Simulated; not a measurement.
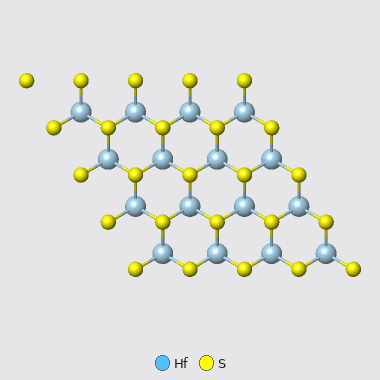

The system is Cl on a two-dimensional sheet of HfS₂ of the 1H type (12 atoms of substrate and one adsorbate in a 2 × 2 cell); the picture shows it without the atoms that are moved over the map. Cl is moved over the surface cell at a fixed height above a rigid substrate; the origin of the map has the adsorbate above S5; the height is held at 2.20 Å. Places are given modulo a cell vector. The map is drawn in real space over the plane of the surface. The scan uses a 6 × 6 grid; 10 points were computed and 26 follow by symmetry. Places are given in fractions of the 1 × 1 surface cell. Energies: eV, counted from the lowest grid point. The magnetic moment jumps between some neighbouring points. At a fixed height the lowest place need not be the adsorption site. Method: DFT PBE+D3(BJ), scalar-relativistic, plane waves, PAW. Settings: cutoff 420 eV, k-mesh 6×6×1, gaussian smearing 0.05 eV, spin-polarised.

Range: position of Cl13 along the first surface vector from 0.000 to 0.833; position of Cl13 along the second surface vector from 0.000 to 0.833.

Question: Predict the map.

Answer: The lowest grid point is at the top site over a surface S atom, (0/6, 0/6) of the cell vectors. The highest grid point, a threefold hollow, (2/6, 4/6) of the cell vectors, lies 0.83 eV above the lowest. At the lowest point the adsorbate has 1 S at 2.20 Å as nearest neighbours, at the highest 3 S at 2.99 Å.

```tsv
second ↓, first →	0/6	1/6	2/6	3/6	4/6	5/6
5/6	0.10	0.26	0.55	0.55	0.26	0.10
4/6	0.32	0.55	0.83	0.55	0.32	0.24
3/6	0.67	0.55	0.55	0.67	0.52	0.52
2/6	0.32	0.26	0.32	0.52	0.79	0.52
1/6	0.10	0.10	0.24	0.52	0.52	0.24
0/6	0.00	0.10	0.32	0.67	0.32	0.10
```

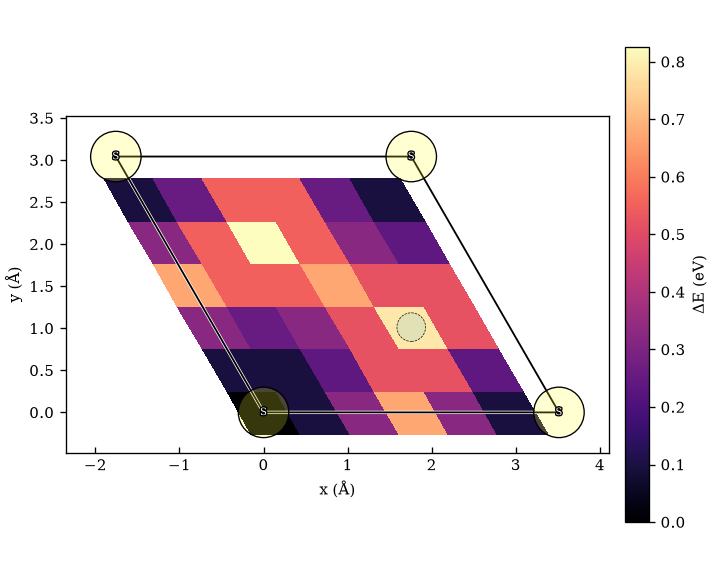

In the figure: one coloured cell a grid point, labelled circles for the atoms of the top layer and small ones for the second layer, the outline of one cell of the plane.

The whole map (10 points run) took 15 min on 2 threads of Intel(R) Xeon(R) 6975P-C (Granite Rapids), with other jobs on the host.

PAW datasets: the set soft_1.
